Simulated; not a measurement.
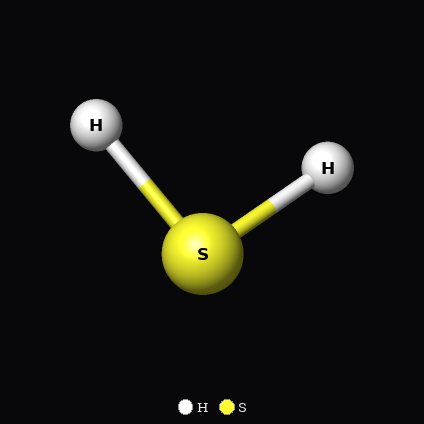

Sticks follow a distance rule. Harmonic vibrations computed with RKS PBE0-D4/def2-TZVP at a stationary point of the same level.

Is this a minimum or a saddle point?

Answer. A minimum: no imaginary frequency, and the lowest mode lies at 1209 cm⁻¹.

How many vibrational modes are there, and where do they lie?

Answer. 3 modes: 1209, 2724, 2739 cm⁻¹.

Run time: the PBE0-D4/def2-TZVP vibrational analysis behind this (3 atoms in its input) needed 1.8 s of wall time on 2 threads of AMD EPYC 7R43. The host was shared with other jobs. The program was a development build.
